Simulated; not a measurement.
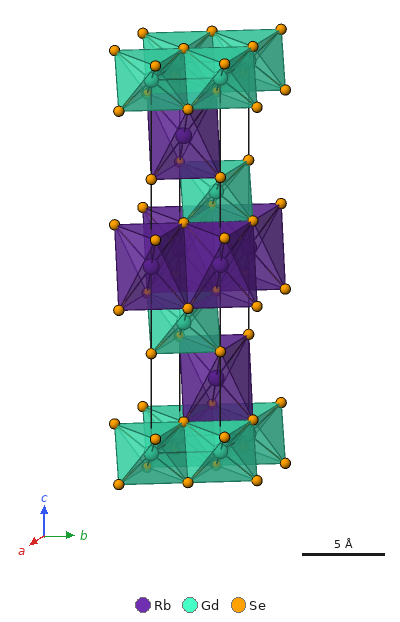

**Figure 1.** The structure as given in the input (polyhedral view of the cell 3 times as large as that of the calculation, set on its symmetry axes, seen slightly off an axis; polyhedra are completed across the faces of the cell).

## Density-of-states calculation of RbGdSe₂ (part 1 of 2)

System: RbGdSe₂ (4 atoms in the cell).
Method: DFT PBEsol+U by linear response, scalar-relativistic, plane waves, PAW, spin-polarised.

It belongs to a series of runs on one base structure; here: U by linear-response. Figures and captions count atoms from 1; the log counts them from 0 in places.

Input file
```yaml
crystal:
  lattice:
    - [2.1230593259, 1.2257488733, 7.900717231]
    - [-2.1230593259, 1.2257488733, 7.900717231]
    - [0.0, -2.4514977466, 7.900717231]
  atoms:
    - { symbol: Rb, position: [0.5, 0.5, 0.5] }
    - { symbol: Gd, position: [0.0, 0.0, 0.0], spin: 7.0 }
    - { symbol: Se, position: [0.2666275482, 0.2666275482, 0.2666275482] }
    - { symbol: Se, position: [0.7333724518, 0.7333724518, 0.7333724518] }
basis:
  ecutwfc: 420
  ecutrho_ratio: 4
kpoints:
  mp_grid: { grid: [6, 6, 6] }
hamiltonian:
  xc: pbesol
  hubbard:
    sites: [{ species: Gd, l: f, u_eff: linear-response, starting_u: 6.0 }]
    lr: { qmesh: [2, 2, 2] }
scf:
  occupations: { method: gaussian, width: 0.05 }
output:
  forces: true
  stress: true
  eigenvalues: true
  populations: true
  hubbard: { sites: [{ species: Gd, l: f }] }
  dos: { projected: true, de: 0.02 }
  write_density: true
  write_potential: true
  elf: true
  volumetric_format: npy
magnetization:
  spin_polarized: true
checkpoint:
  read: start.run
  write: ck
  compress: false
  write_wavefunctions: false
  write_every: 100000
```

Hardware: 4 threads of Arm Neoverse V2, 24 GiB of memory available, shared host.

Run as:
```bash
dft run input.yaml --threads 4 --pin off --max-ram 6144MiB --backend cpu --events-out ev --progress --plain --runs-dir out
```

What the program printed
```
Warning: output.stress: scf.convergence.dr2_threshold = 1e-7 eV (the SCF's general default) is looser than the 4e-10 eV advised for a printed stress (1e-10 eV for each atom of the cell: 4). What an SCF threshold leaves in a stress goes as its square root, and in the free energy as the threshold itself, and one threshold admits the most on a small cell: of the crystals measured, under no hybrid functional and no lock of the moments, on runs that ended without the residual-converged pass, on stresses that held no estimate of that error, the worst erred by over 100 MPa in a component at 1e-7 eV an atom and by under 5 at 1e-10. Set scf.convergence.dr2_threshold to 4e-10 eV or tighter. The threshold is an SCF's pass mark: one that does not reach it within its budget of iterations ends unconverged, or closes short of it on a stop that the run arms, and scf.convergence.dr2_threshold's page says what that costs each kind of run
Warning: checkpoint.read: spin seed differs: saved 61c52b21e093…, current bffcd8ec181f…; the loaded state replaces the seed-built initial guess (but the starting_ns of a DFT+U solve that opens without the state's occupation matrices), so the run may converge into the producing seed's basin, or, where the symmetry group that follows from this deck's starting moments and starting_ns does not hold the saved magnetisation, lose that magnetisation at its first build. Where atoms have moved since the state was saved, this difference can also decide whether moments are moved with them. A self-consistent run of this deck without the state starts from its starting moments and, under a DFT+U term, its starting_ns
Warning: checkpoint.read: hamiltonian.xc differs: saved pbe, current pbesol; the SCF iterates under this deck's functional from the saved state
Warning: checkpoint.read: the saved state's DFT+U term is not this run's: `term`: saved at its own U and V, current at U and V computed by this input's settings. As far as this difference goes, the run starts from the state. It converges under its own deck, and can end on the saved state's solution where another lies lower in energy: compare its result with that of a run that reads no state
Warning: checkpoint.read: basis.fft_grid_basis: the saved state records [[1, 0, -1], [0, 1, -1], [0, 0, 1]]; without it this run's FFT boxes would lie on [[1, -1, 0], [0, 1, 0], [0, -1, 1]]; this run lays them on the saved basis, on which the saved density and orbitals are stored
Rb: projections on atomic orbitals take those of the free atom [Ar 3d10] 4s2 4p6 5s1, of charge +0.00 (hamiltonian.pseudopotentials.projection_atoms); the dataset's partial waves leave at most 2.5e-6 of an orbital's norm unspanned inside its sphere
Gd: projections on atomic orbitals take those of the free atom [Kr 4d10] 4f7 5s2 5p6 5d1 6s2, of charge +0.00 (hamiltonian.pseudopotentials.projection_atoms); the dataset's partial waves leave at most 2.5e-4 of an orbital's norm unspanned inside its sphere
Se: projections on atomic orbitals take those of the free atom [Ar] 3d10 4s2 4p4, of charge +0.00 (hamiltonian.pseudopotentials.projection_atoms); the dataset's partial waves leave at most 2.3e-6 of an orbital's norm unspanned inside its sphere
Engine: dft, aarch64-unknown-linux-gnu
Pseudopotentials: kind: paw
Pseudopotential: Rb, paw, valence charge 9, recommended cutoff 420 eV (normal), Rb.paw
Pseudopotential: Gd, paw, valence charge 18, recommended cutoff 420 eV (normal), Gd.paw
Pseudopotential: Se, paw, valence charge 16, recommended cutoff 420 eV (normal), Se.paw
Functional definition: PBEsol
  exchange = pbesol_x
  correlation = pbesol_c
davidson cushion auto → off  (block headroom 7 ≥ Hubbard manifold empty extent 4; pin scf.eigensolver.cushion to override)
LR-U cycle 1: input U_eff = [6.000] eV
Crystal: 4 atoms, lattice volume = 123.362 Å³
Basis set: ecut = 420 eV, 2403 PW (Γ), FFT grids on a1−a3, a2−a3, a3, exchange–correlation on 60×60×120 points (8 copies of the dense FFT grid, shifted against one another)
Bands: 40, of which v1, the nominal top of the filled ones, is band 30 counted from 1 (29 counted from 0)
Symmetry: 12 space group operations
Space group: R-3m (ITA 166), of the structure as read, at distance tolerance 5.0e-5 Å
Magnetic group: BNS 166.97 (UNI 1327), of the structure as read, at distance tolerance 5.0e-5 Å
k-points: 32 of 216
Non-local potential: Rb, projectors of the file, l = 0: 3, l = 1: 2, l = 2: 2
Non-local potential: Gd, projectors of the file, l = 0: 3, l = 1: 2, l = 2: 2, l = 3: 3
Non-local potential: Se, projectors of the file, l = 0: 2, l = 1: 2, l = 2: 3, l = 3: 1
PAW form: soft (Blöchl's): semilocal exchange-correlation on the pseudo side does not see the compensation charge
PAW frozen core: Rb, regenerated for the run's functional, and the local potential with it (the file was generated under x = pbe(κ = 0.804, μ = 0.2195149727645171), c = pbe(β = 0.06672455060314922))
PAW frozen core: Gd, regenerated for the run's functional, and the local potential with it (the file was generated under x = pbe(κ = 0.804, μ = 0.2195149727645171), c = pbe(β = 0.06672455060314922))
PAW frozen core: Se, regenerated for the run's functional, and the local potential with it (the file was generated under x = pbe(κ = 0.804, μ = 0.2195149727645171), c = pbe(β = 0.06672455060314922))
PAW one-centre angular grid: Rb, 110 points (default); XC on 64 Gauss nodes
PAW one-centre angular grid: Gd, 590 points (default); XC on 64 Gauss nodes
PAW one-centre angular grid: Se, 590 points (default); XC on 64 Gauss nodes
Initial density: read from a saved state, or passed on in memory by an earlier SCF of this step, an earlier step, the calling program or the single point that the run made first
Starting moments: Σ|m| = 7 μB on 1 of 4 sites; this step starts from the density that it was given
Initial wavefunctions: pseudopotential atomic-orbital guess
Functional: x = pbesol(κ = 0.804, μ = 0.12345679012345678), c = pbesol(β = 0.046)
iter 1 solved again at ethr=2.90e-5 eV; its pass at ethr=1.00e-1 eV (dr2=1.71e-2 eV) is discarded
SCF iter   1: F=—  HF=-23300.140176 eV  |F-HF|=—  |Δ(HF+E_count)|=         —  Δρ=1.03e-3 (↑1.02e-3 ↓1.03e-3)  dr2=1.01e-2  dr2_m=1.88e-5  M=7.000 μB ∫|m|=7.223 μB  β_m=0.30  ethr=2.90e-5  ⟨swp⟩=14.9  Hψ=19693  notcnv=2
preconditioner: auto → Resta (q_TF=auto, 2.413 Å⁻¹)  ε∞=4.0  [insulator: Δε(μ)=1.497 eV  Ē_g=10.376 eV  σ=0.050 eV  W_gap=1.00  n_scr=30 (ndim 8)  ℏωp=18.0 eV  f_vac=0.081  D(μ)=0.00/eV (n_scr^D=0)  ε∞_Penn≈4.0]
spin=Collinear: Resta preconditioning applied to the charge; magnetization (m = ρ↑ − ρ↓) channel mixes plain (no charge-response kernel on spin).
SCF iter   2: F=—  HF=-23300.138091 eV  |F-HF|=—  |Δ(HF+E_count)|=   2.09e-3  Δρ=6.88e-4 (↑6.69e-4 ↓6.88e-4)  dr2=3.85e-3  dr2_m=8.12e-6  M=7.000 μB ∫|m|=7.221 μB  β_m=0.48  ethr=1.72e-5  ⟨swp⟩=2.6  Hψ=4592  notcnv=0  defer=2
iter 3 solved again at ethr=4.99e-7 eV; its pass at ethr=6.53e-6 eV (dr2=2.95e-4 eV) is discarded
SCF iter   3: F=—  HF=-23300.137442 eV  |F-HF|=—  |Δ(HF+E_count)|=   6.48e-4  Δρ=2.55e-4 (↑2.45e-4 ↓2.55e-4)  dr2=2.95e-4  dr2_m=2.41e-7  M=7.000 μB ∫|m|=7.220 μB  β_m=0.65  ethr=4.99e-7  ⟨swp⟩=3.0  Hψ=10135  notcnv=0
SCF iter   4: F=—  HF=-23300.137480 eV  |F-HF|=—  |Δ(HF+E_count)|=   3.78e-5  Δρ=6.03e-5 (↑6.03e-5 ↓6.02e-5)  dr2=3.03e-5  dr2_m=2.20e-8  M=7.000 μB ∫|m|=7.220 μB  β_m=0.68  ethr=4.99e-7  ⟨swp⟩=2.2  Hψ=4468  notcnv=0
SCF iter   5: F=—  HF=-23300.137494 eV  |F-HF|=—  |Δ(HF+E_count)|=   1.40e-5  Δρ=2.44e-5 (↑2.40e-5 ↓2.44e-5)  dr2=2.70e-6  dr2_m=1.57e-8  M=7.000 μB ∫|m|=7.219 μB  β_m=0.73  ethr=5.13e-8  ⟨swp⟩=3.8  Hψ=5613  notcnv=0
SCF iter   6: F=—  HF=-23300.137498 eV  |F-HF|=—  |Δ(HF+E_count)|=   3.71e-6  Δρ=1.02e-5 (↑1.02e-5 ↓9.89e-6)  dr2=6.32e-7  dr2_m=6.25e-9  M=7.000 μB ∫|m|=7.219 μB  β_m=0.83  ethr=4.57e-9  ⟨swp⟩=4.0  Hψ=6463  notcnv=0
SCF iter   7: F=—  HF=-23300.137499 eV  |F-HF|=—  |Δ(HF+E_count)|=   1.10e-6  Δρ=3.38e-6 (↑3.20e-6 ↓3.38e-6)  dr2=8.08e-8  dr2_m=3.27e-10  M=7.000 μB ∫|m|=7.219 μB  β_m=0.91  ethr=1.07e-9  ⟨swp⟩=3.5  Hψ=5486  notcnv=0
SCF iter   8: F=—  HF=-23300.137499 eV  |F-HF|=—  |Δ(HF+E_count)|=   3.44e-8  Δρ=9.94e-7 (↑9.94e-7 ↓9.49e-7)  dr2=6.75e-9  dr2_m=1.06e-11  M=7.000 μB ∫|m|=7.219 μB  β_m=0.96  ethr=1.37e-10  ⟨swp⟩=4.1  Hψ=5327  notcnv=0
SCF iter   9: F=—  HF=-23300.137499 eV  |F-HF|=—  |Δ(HF+E_count)|=   1.31e-8  Δρ=3.39e-7 (↑3.39e-7 ↓2.67e-7)  dr2=7.70e-10  dr2_m=1.21e-11  M=7.000 μB ∫|m|=7.219 μB  β_m=0.98  ethr=1.14e-11  ⟨swp⟩=4.2  Hψ=5918  notcnv=0
SCF iter  10: F=—  HF=-23300.137499 eV  |F-HF|=—  |Δ(HF+E_count)|=  8.73e-10  Δρ=9.65e-8 (↑9.40e-8 ↓9.65e-8)  dr2=8.55e-11  dr2_m=6.39e-14  M=7.000 μB ∫|m|=7.219 μB  β_m=0.93  ethr=1.31e-12  ⟨swp⟩=3.9  Hψ=6252  notcnv=0
SCF iter  11: F=-23300.137499 eV  HF=-23300.137499 eV  |F-HF|=7.28e-12  |Δ(HF+E_count)|=    0.00e0  Δρ=4.44e-8 (↑3.65e-8 ↓4.44e-8)  dr2=9.64e-12  dr2_m=8.19e-14  M=7.000 μB ∫|m|=7.219 μB  ethr=1.00e-12  ⟨swp⟩=3.0  Hψ=5148  notcnv=0
SCF 1 converged in 11 iterations: F = -23300.137499 eV  dr2 = 9.64e-12
  greatest PAW one-centre occupation: 1.000 electrons in one spin orbital (limit 2), on the Se atom at site 3 (counted from 0), in its partial waves of l = 2
LR-U reference ψ shed before the perturbed-orbit SCFs — 0.09 GiB of wavefunction and exchange-operator storage released
NSCF: frozen V_eff on 32 k-points
NSCF: frozen V_eff on 136 k-points
DFPT response loops at q = (0, 0, -0.5) (fractional): preconditioner auto → Resta (q_TF=auto, 2.413 Å⁻¹)  ε∞=6.2 (no band partly filled); β = 1.00, the filter's whole step (`scf.mixing.beta` (0.30) is not read by the response loops at its default; to damp them type it under 1.00, their step now; it binds the ground state too); Broyden in place of MSR1
NSCF: frozen V_eff on 136 k-points
DFPT response loops at q = (0, -0.5, -0.5) (fractional): mixed as the last ones told, above
NSCF: frozen V_eff on 32 k-points
DFPT response loops at q = (0, 0, 0) (fractional): mixed as the last ones told, above
NSCF: frozen V_eff on 64 k-points
DFPT response loops at q = (-0.5, -0.5, -0.5) (fractional): mixed as the last ones told, above
LR-U cycle 1: largest |computed − input| of the U and V asked for = 2.2591 eV
LR-U result after 1 cycle(s), on the 2×2×2 q mesh at shift [0, 0, 0]:
  orbit [1]: n₀ = 7.0306, χ₀ = -0.0137 eV⁻¹, χ = -0.0130 eV⁻¹, U = 3.741 eV (written back: yes)
  q = [0.0000, 0.0000, 0.0000], weight 0.1250: sites [1] shifted on 32 pairs of k-points with 40 bands, 5 passes, the loops' stops and last bands leave some 6.5e-7 eV⁻¹ in χ
  q = [0.0000, 0.0000, -0.5000], weight 0.3750: sites [1] shifted on 68 pairs of k-points with 40 bands, 5 passes, the loops' stops and last bands leave some 6.6e-7 eV⁻¹ in χ
  q = [0.0000, -0.5000, -0.5000], weight 0.3750: sites [1] shifted on 68 pairs of k-points with 40 bands, 5 passes, the loops' stops and last bands leave some 7.4e-7 eV⁻¹ in χ
  q = [-0.5000, -0.5000, -0.5000], weight 0.1250: sites [1] shifted on 32 pairs of k-points with 40 bands, 5 passes, the loops' stops and last bands leave some 6.7e-7 eV⁻¹ in χ
iter 1 solved again at ethr=3.32e-5 eV; its pass at ethr=3.10e-3 eV (dr2=1.96e-2 eV) is discarded
```

Timing: the run behind this (4 atoms in its input) needed 88 s on 4 threads of Arm Neoverse V2. The machine was shared, and the program was a development build.
